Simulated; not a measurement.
Molecular dynamics of WH$_{2}$F$_{4}$ (part 1 of 3)

The run: molecular dynamics of WH$_{2}$F$_{4}$. Method and program: RHF/def2-SVP.

It belongs to a series of runs on one base structure; here: dynamics from the highest image of the converged band.

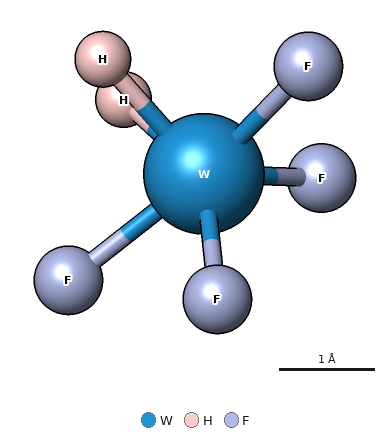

*The structure as given in the input (ball-and-stick view, seen at a tilt). Sticks mark near contacts.*

Bond lengths as drawn: F–W 1.84 to 1.88 Å and H–W 1.65 to 1.67 Å.

The input:
```yaml
crystal:
  periodic: [false, false, false]
  atoms:
    - { symbol: W, position_ang: [-0.005721, -0.035434, 0.007618] }
    - { symbol: H, position_ang: [0.73103, -0.331965, 1.45523] }
    - { symbol: H, position_ang: [1.554174, 0.50137, 0.283807] }
    - { symbol: F, position_ang: [-0.181036, 1.754084, 0.474472] }
    - { symbol: F, position_ang: [-1.875115, 0.162431, 0.139981] }
    - { symbol: F, position_ang: [-0.160986, -1.87163, 0.092033] }
    - { symbol: F, position_ang: [0.707352, -0.178858, -1.683444] }
basis:
  gaussian: { orbitals: def2-SVP }
hamiltonian:
  xc: hf
md:
  timestep: 0.5
  n_steps: 200
  ensemble: nve
  temperature: 100.0
  initial_velocities: maxwell_boltzmann
  seed: 5639
```

Command:
```bash
dft run input.yaml --threads 1 --pin off --max-ram 2048MiB --backend cpu --events-out ev --progress --plain --runs-dir out
```

Log:
```
Engine: dft, aarch64-unknown-linux-gnu
Functional definition: HF
  exchange = exact_x
  correlation = 0
1017 factors; integrals over basis functions are off by at most 1.9e-4 eV
mean field evaluation 1: about -12645.9185 eV, gradient 6.4e1 eV
mean field evaluation 2: about -12646.1223 eV, gradient 6.5e1 eV
mean field evaluation 4: about -12654.2477 eV, gradient 3.2e0 eV
mean field evaluation 8: about -12654.3300 eV, gradient 4.9e-1 eV
mean field -12654.33158633 eV, -465.0381083838 hartree, gradient 2.0e-5 eV, S^2 0.000000; 0 other end points of the search recorded, 0 dependent functions left out
the calculation of the forces begins
reference -12654.33158633 eV, -465.0381083838 hartree; 26, 26 occupied and 72, 72 virtual orbitals, 1017 factors
md step     0: t =     0.00 fs  T =   100.0 K  F+E_penalty+E_count = -12654.33158633 eV  E_kin = 0.064630 eV  conserved = -12654.26695633 eV  (46 SCF iters)
these checks for a lower state are left out or cut short: starts, cluster_reference, orbital_swaps, neighbouring_geometries, increment
1017 factors; integrals over basis functions are off by at most 1.9e-4 eV
mean field evaluation 16: about -12653.9791 eV, gradient 1.4e-2 eV
mean field -12654.33077022 eV, -465.0380783922 hartree, gradient 2.0e-5 eV, S^2 0.000000; 0 other end points of the search recorded, 0 dependent functions left out
the calculation of the forces begins
reference -12654.33077022 eV, -465.0380783922 hartree; 26, 26 occupied and 72, 72 virtual orbitals, 1017 factors
md step     1: t =     0.50 fs  T =    98.8 K  F+E_penalty+E_count = -12654.33077022 eV  E_kin = 0.063824 eV  conserved = -12654.26694602 eV  (46 SCF iters)
[... from here on the SCF iterations and repeated set-up lines of each step are left out, up to the last step ...]
md step     2: t =     1.00 fs  T =    95.2 K  F+E_penalty+E_count = -12654.32846563 eV  E_kin = 0.061544 eV  conserved = -12654.26692124 eV  (46 SCF iters)
md step     3: t =     1.50 fs  T =    90.0 K  F+E_penalty+E_count = -12654.32505788 eV  E_kin = 0.058171 eV  conserved = -12654.26688709 eV  (46 SCF iters)
md step     4: t =     2.00 fs  T =    83.9 K  F+E_penalty+E_count = -12654.32108357 eV  E_kin = 0.054234 eV  conserved = -12654.26684966 eV  (46 SCF iters)
md step     5: t =     2.50 fs  T =    77.9 K  F+E_penalty+E_count = -12654.31713386 eV  E_kin = 0.050319 eV  conserved = -12654.26681507 eV  (48 SCF iters)
md step     6: t =     3.00 fs  T =    72.7 K  F+E_penalty+E_count = -12654.31375718 eV  E_kin = 0.046969 eV  conserved = -12654.26678855 eV  (48 SCF iters)
md step     7: t =     3.50 fs  T =    69.0 K  F+E_penalty+E_count = -12654.31137496 eV  E_kin = 0.044601 eV  conserved = -12654.26677390 eV  (47 SCF iters)
md step     8: t =     4.00 fs  T =    67.2 K  F+E_penalty+E_count = -12654.31022046 eV  E_kin = 0.043447 eV  conserved = -12654.26677309 eV  (49 SCF iters)
md step     9: t =     4.50 fs  T =    67.3 K  F+E_penalty+E_count = -12654.31030694 eV  E_kin = 0.043521 eV  conserved = -12654.26678609 eV  (49 SCF iters)
md step    10: t =     5.00 fs  T =    69.0 K  F+E_penalty+E_count = -12654.31142838 eV  E_kin = 0.044618 eV  conserved = -12654.26681085 eV  (47 SCF iters)
md step    11: t =     5.50 fs  T =    71.7 K  F+E_penalty+E_count = -12654.31319249 eV  E_kin = 0.046349 eV  conserved = -12654.26684354 eV  (46 SCF iters)
md step    12: t =     6.00 fs  T =    74.6 K  F+E_penalty+E_count = -12654.31508278 eV  E_kin = 0.048204 eV  conserved = -12654.26687889 eV  (46 SCF iters)
md step    13: t =     6.50 fs  T =    76.8 K  F+E_penalty+E_count = -12654.31654323 eV  E_kin = 0.049632 eV  conserved = -12654.26691083 eV  (47 SCF iters)
md step    14: t =     7.00 fs  T =    77.6 K  F+E_penalty+E_count = -12654.31707544 eV  E_kin = 0.050142 eV  conserved = -12654.26693326 eV  (46 SCF iters)
md step    15: t =     7.50 fs  T =    76.4 K  F+E_penalty+E_count = -12654.31633469 eV  E_kin = 0.049394 eV  conserved = -12654.26694118 eV  (47 SCF iters)
md step    16: t =     8.00 fs  T =    73.1 K  F+E_penalty+E_count = -12654.31420812 eV  E_kin = 0.047276 eV  conserved = -12654.26693177 eV  (46 SCF iters)
md step    17: t =     8.50 fs  T =    68.0 K  F+E_penalty+E_count = -12654.31085711 eV  E_kin = 0.043952 eV  conserved = -12654.26690543 eV  (47 SCF iters)
md step    18: t =     9.00 fs  T =    61.6 K  F+E_penalty+E_count = -12654.30670878 eV  E_kin = 0.039843 eV  conserved = -12654.26686624 eV  (47 SCF iters)
md step    19: t =     9.50 fs  T =    55.0 K  F+E_penalty+E_count = -12654.30238958 eV  E_kin = 0.035568 eV  conserved = -12654.26682163 eV  (72 SCF iters)
md step    20: t =    10.00 fs  T =    49.2 K  F+E_penalty+E_count = -12654.29860727 eV  E_kin = 0.031826 eV  conserved = -12654.26678102 eV  (46 SCF iters)
md step    21: t =    10.50 fs  T =    45.3 K  F+E_penalty+E_count = -12654.29600348 eV  E_kin = 0.029250 eV  conserved = -12654.26675353 eV  (46 SCF iters)
md step    22: t =    11.00 fs  T =    43.7 K  F+E_penalty+E_count = -12654.29501154 eV  E_kin = 0.028266 eV  conserved = -12654.26674555 eV  (46 SCF iters)
md step    23: t =    11.50 fs  T =    44.9 K  F+E_penalty+E_count = -12654.29575732 eV  E_kin = 0.028998 eV  conserved = -12654.26675889 eV  (46 SCF iters)
md step    24: t =    12.00 fs  T =    48.3 K  F+E_penalty+E_count = -12654.29803108 eV  E_kin = 0.031241 eV  conserved = -12654.26679026 eV  (48 SCF iters)
md step    25: t =    12.50 fs  T =    53.4 K  F+E_penalty+E_count = -12654.30133835 eV  E_kin = 0.034506 eV  conserved = -12654.26683227 eV  (49 SCF iters)
md step    26: t =    13.00 fs  T =    59.0 K  F+E_penalty+E_count = -12654.30501438 eV  E_kin = 0.038139 eV  conserved = -12654.26687559 eV  (46 SCF iters)
md step    27: t =    13.50 fs  T =    64.1 K  F+E_penalty+E_count = -12654.30837007 eV  E_kin = 0.041459 eV  conserved = -12654.26691133 eV  (46 SCF iters)
md step    28: t =    14.00 fs  T =    67.9 K  F+E_penalty+E_count = -12654.31083156 eV  E_kin = 0.043898 eV  conserved = -12654.26693306 eV  (46 SCF iters)
md step    29: t =    14.50 fs  T =    69.8 K  F+E_penalty+E_count = -12654.31204293 eV  E_kin = 0.045105 eV  conserved = -12654.26693782 eV  (46 SCF iters)
md step    30: t =    15.00 fs  T =    69.6 K  F+E_penalty+E_count = -12654.31191536 eV  E_kin = 0.044989 eV  conserved = -12654.26692613 eV  (47 SCF iters)
md step    31: t =    15.50 fs  T =    67.6 K  F+E_penalty+E_count = -12654.31062128 eV  E_kin = 0.043720 eV  conserved = -12654.26690133 eV  (46 SCF iters)
md step    32: t =    16.00 fs  T =    64.5 K  F+E_penalty+E_count = -12654.30854348 eV  E_kin = 0.041675 eV  conserved = -12654.26686857 eV  (47 SCF iters)
md step    33: t =    16.50 fs  T =    60.9 K  F+E_penalty+E_count = -12654.30619447 eV  E_kin = 0.039361 eV  conserved = -12654.26683373 eV  (47 SCF iters)
md step    34: t =    17.00 fs  T =    57.7 K  F+E_penalty+E_count = -12654.30412296 eV  E_kin = 0.037320 eV  conserved = -12654.26680253 eV  (49 SCF iters)
md step    35: t =    17.50 fs  T =    55.8 K  F+E_penalty+E_count = -12654.30282202 eV  E_kin = 0.036042 eV  conserved = -12654.26677989 eV  (49 SCF iters)
md step    36: t =    18.00 fs  T =    55.5 K  F+E_penalty+E_count = -12654.30265043 eV  E_kin = 0.035881 eV  conserved = -12654.26676928 eV  (48 SCF iters)
md step    37: t =    18.50 fs  T =    57.3 K  F+E_penalty+E_count = -12654.30377635 eV  E_kin = 0.037004 eV  conserved = -12654.26677245 eV  (48 SCF iters)
md step    38: t =    19.00 fs  T =    60.9 K  F+E_penalty+E_count = -12654.30614917 eV  E_kin = 0.039360 eV  conserved = -12654.26678919 eV  (49 SCF iters)
md step    39: t =    19.50 fs  T =    66.0 K  F+E_penalty+E_count = -12654.30950318 eV  E_kin = 0.042686 eV  conserved = -12654.26681729 eV  (46 SCF iters)
md step    40: t =    20.00 fs  T =    72.0 K  F+E_penalty+E_count = -12654.31339379 eV  E_kin = 0.046541 eV  conserved = -12654.26685262 eV  (47 SCF iters)
md step    41: t =    20.50 fs  T =    77.9 K  F+E_penalty+E_count = -12654.31726356 eV  E_kin = 0.050374 eV  conserved = -12654.26688967 eV  (46 SCF iters)
md step    42: t =    21.00 fs  T =    82.9 K  F+E_penalty+E_count = -12654.32053117 eV  E_kin = 0.053609 eV  conserved = -12654.26692209 eV  (46 SCF iters)
md step    43: t =    21.50 fs  T =    86.3 K  F+E_penalty+E_count = -12654.32269213 eV  E_kin = 0.055748 eV  conserved = -12654.26694373 eV  (46 SCF iters)
md step    44: t =    22.00 fs  T =    87.4 K  F+E_penalty+E_count = -12654.32341562 eV  E_kin = 0.056466 eV  conserved = -12654.26694978 eV  (46 SCF iters)
md step    45: t =    22.50 fs  T =    86.2 K  F+E_penalty+E_count = -12654.32261880 eV  E_kin = 0.055681 eV  conserved = -12654.26693803 eV  (47 SCF iters)
md step    46: t =    23.00 fs  T =    82.9 K  F+E_penalty+E_count = -12654.32049986 eV  E_kin = 0.053590 eV  conserved = -12654.26690966 eV  (46 SCF iters)
md step    47: t =    23.50 fs  T =    78.4 K  F+E_penalty+E_count = -12654.31751635 eV  E_kin = 0.050647 eV  conserved = -12654.26686973 eV  (46 SCF iters)
md step    48: t =    24.00 fs  T =    73.5 K  F+E_penalty+E_count = -12654.31430457 eV  E_kin = 0.047478 eV  conserved = -12654.26682632 eV  (46 SCF iters)
md step    49: t =    24.50 fs  T =    69.3 K  F+E_penalty+E_count = -12654.31155206 eV  E_kin = 0.044763 eV  conserved = -12654.26678888 eV  (46 SCF iters)
md step    50: t =    25.00 fs  T =    66.7 K  F+E_penalty+E_count = -12654.30984964 eV  E_kin = 0.043084 eV  conserved = -12654.26676589 eV  (72 SCF iters)
md step    51: t =    25.50 fs  T =    66.2 K  F+E_penalty+E_count = -12654.30955977 eV  E_kin = 0.042797 eV  conserved = -12654.26676248 eV  (46 SCF iters)
md step    52: t =    26.00 fs  T =    68.0 K  F+E_penalty+E_count = -12654.31073665 eV  E_kin = 0.043958 eV  conserved = -12654.26677902 eV  (49 SCF iters)
md step    53: t =    26.50 fs  T =    71.7 K  F+E_penalty+E_count = -12654.31312009 eV  E_kin = 0.046309 eV  conserved = -12654.26681112 eV  (48 SCF iters)
md step    54: t =    27.00 fs  T =    76.4 K  F+E_penalty+E_count = -12654.31620341 eV  E_kin = 0.049352 eV  conserved = -12654.26685098 eV  (46 SCF iters)
md step    55: t =    27.50 fs  T =    81.2 K  F+E_penalty+E_count = -12654.31935439 eV  E_kin = 0.052465 eV  conserved = -12654.26688966 eV  (46 SCF iters)
md step    56: t =    28.00 fs  T =    85.2 K  F+E_penalty+E_count = -12654.32195502 eV  E_kin = 0.055036 eV  conserved = -12654.26691934 eV  (46 SCF iters)
md step    57: t =    28.50 fs  T =    87.6 K  F+E_penalty+E_count = -12654.32352529 eV  E_kin = 0.056590 eV  conserved = -12654.26693488 eV  (46 SCF iters)
md step    58: t =    29.00 fs  T =    88.0 K  F+E_penalty+E_count = -12654.32380588 eV  E_kin = 0.056871 eV  conserved = -12654.26693448 eV  (46 SCF iters)
md step    59: t =    29.50 fs  T =    86.4 K  F+E_penalty+E_count = -12654.32278911 eV  E_kin = 0.055870 eV  conserved = -12654.26691939 eV  (46 SCF iters)
md step    60: t =    30.00 fs  T =    83.3 K  F+E_penalty+E_count = -12654.32070124 eV  E_kin = 0.053808 eV  conserved = -12654.26689325 eV  (47 SCF iters)
md step    61: t =    30.50 fs  T =    79.0 K  F+E_penalty+E_count = -12654.31794736 eV  E_kin = 0.051086 eV  conserved = -12654.26686092 eV  (46 SCF iters)
md step    62: t =    31.00 fs  T =    74.6 K  F+E_penalty+E_count = -12654.31503435 eV  E_kin = 0.048207 eV  conserved = -12654.26682773 eV  (46 SCF iters)
md step    63: t =    31.50 fs  T =    70.7 K  F+E_penalty+E_count = -12654.31248592 eV  E_kin = 0.045687 eV  conserved = -12654.26679872 eV  (46 SCF iters)
md step    64: t =    32.00 fs  T =    68.1 K  F+E_penalty+E_count = -12654.31076151 eV  E_kin = 0.043983 eV  conserved = -12654.26677811 eV  (46 SCF iters)
md step    65: t =    32.50 fs  T =    67.2 K  F+E_penalty+E_count = -12654.31018802 eV  E_kin = 0.043419 eV  conserved = -12654.26676883 eV  (45 SCF iters)
md step    66: t =    33.00 fs  T =    68.3 K  F+E_penalty+E_count = -12654.31091161 eV  E_kin = 0.044139 eV  conserved = -12654.26677250 eV  (46 SCF iters)
md step    67: t =    33.50 fs  T =    71.3 K  F+E_penalty+E_count = -12654.31287370 eV  E_kin = 0.046085 eV  conserved = -12654.26678877 eV  (46 SCF iters)
md step    68: t =    34.00 fs  T =    75.8 K  F+E_penalty+E_count = -12654.31581648 eV  E_kin = 0.049001 eV  conserved = -12654.26681547 eV  (46 SCF iters)
md step    69: t =    34.50 fs  T =    81.2 K  F+E_penalty+E_count = -12654.31931825 eV  E_kin = 0.052470 eV  conserved = -12654.26684865 eV  (47 SCF iters)
md step    70: t =    35.00 fs  T =    86.6 K  F+E_penalty+E_count = -12654.32285752 eV  E_kin = 0.055975 eV  conserved = -12654.26688287 eV  (46 SCF iters)
md step    71: t =    35.50 fs  T =    91.3 K  F+E_penalty+E_count = -12654.32589962 eV  E_kin = 0.058988 eV  conserved = -12654.26691198 eV  (46 SCF iters)
md step    72: t =    36.00 fs  T =    94.5 K  F+E_penalty+E_count = -12654.32799434 eV  E_kin = 0.061064 eV  conserved = -12654.26693007 eV  (46 SCF iters)
md step    73: t =    36.50 fs  T =    95.8 K  F+E_penalty+E_count = -12654.32886821 eV  E_kin = 0.061935 eV  conserved = -12654.26693279 eV  (46 SCF iters)
md step    74: t =    37.00 fs  T =    95.3 K  F+E_penalty+E_count = -12654.32849169 eV  E_kin = 0.061573 eV  conserved = -12654.26691845 eV  (46 SCF iters)
md step    75: t =    37.50 fs  T =    93.2 K  F+E_penalty+E_count = -12654.32710278 eV  E_kin = 0.060214 eV  conserved = -12654.26688904 eV  (46 SCF iters)
md step    76: t =    38.00 fs  T =    90.2 K  F+E_penalty+E_count = -12654.32517406 eV  E_kin = 0.058324 eV  conserved = -12654.26685016 eV  (46 SCF iters)
md step    77: t =    38.50 fs  T =    87.4 K  F+E_penalty+E_count = -12654.32332345 eV  E_kin = 0.056513 eV  conserved = -12654.26681012 eV  (46 SCF iters)
md step    78: t =    39.00 fs  T =    85.7 K  F+E_penalty+E_count = -12654.32218388 eV  E_kin = 0.055406 eV  conserved = -12654.26677794 eV  (46 SCF iters)
md step    79: t =    39.50 fs  T =    85.9 K  F+E_penalty+E_count = -12654.32226239 eV  E_kin = 0.055501 eV  conserved = -12654.26676110 eV  (46 SCF iters)
md step    80: t =    40.00 fs  T =    88.3 K  F+E_penalty+E_count = -12654.32382468 eV  E_kin = 0.057061 eV  conserved = -12654.26676326 eV  (47 SCF iters)
md step    81: t =    40.50 fs  T =    92.9 K  F+E_penalty+E_count = -12654.32683775 eV  E_kin = 0.060054 eV  conserved = -12654.26678348 eV  (48 SCF iters)
md step    82: t =    41.00 fs  T =    99.3 K  F+E_penalty+E_count = -12654.33098467 eV  E_kin = 0.064168 eV  conserved = -12654.26681637 eV  (72 SCF iters)
md step    83: t =    41.50 fs  T =   106.6 K  F+E_penalty+E_count = -12654.33574609 eV  E_kin = 0.068892 eV  conserved = -12654.26685418 eV  (46 SCF iters)
md step    84: t =    42.00 fs  T =   113.9 K  F+E_penalty+E_count = -12654.34052161 eV  E_kin = 0.073633 eV  conserved = -12654.26688871 eV  (46 SCF iters)
md step    85: t =    42.50 fs  T =   120.4 K  F+E_penalty+E_count = -12654.34475796 eV  E_kin = 0.077845 eV  conserved = -12654.26691343 eV  (46 SCF iters)
md step    86: t =    43.00 fs  T =   125.5 K  F+E_penalty+E_count = -12654.34805303 eV  E_kin = 0.081128 eV  conserved = -12654.26692464 eV  (46 SCF iters)
md step    87: t =    43.50 fs  T =   128.9 K  F+E_penalty+E_count = -12654.35021654 eV  E_kin = 0.083295 eV  conserved = -12654.26692164 eV  (46 SCF iters)
md step    88: t =    44.00 fs  T =   130.6 K  F+E_penalty+E_count = -12654.35128306 eV  E_kin = 0.084377 eV  conserved = -12654.26690639 eV  (46 SCF iters)
md step    89: t =    44.50 fs  T =   130.9 K  F+E_penalty+E_count = -12654.35148356 eV  E_kin = 0.084601 eV  conserved = -12654.26688257 eV  (46 SCF iters)
md step    90: t =    45.00 fs  T =   130.5 K  F+E_penalty+E_count = -12654.35118868 eV  E_kin = 0.084334 eV  conserved = -12654.26685462 eV  (46 SCF iters)
md step    91: t =    45.50 fs  T =   130.0 K  F+E_penalty+E_count = -12654.35083790 eV  E_kin = 0.084011 eV  conserved = -12654.26682713 eV  (46 SCF iters)
```

The run behind this (7 atoms in its input) took 6.6 min of wall time on one thread of Arm Neoverse V2, with a peak memory of 0.19 GiB. The host was shared with other jobs. The program was a development build.
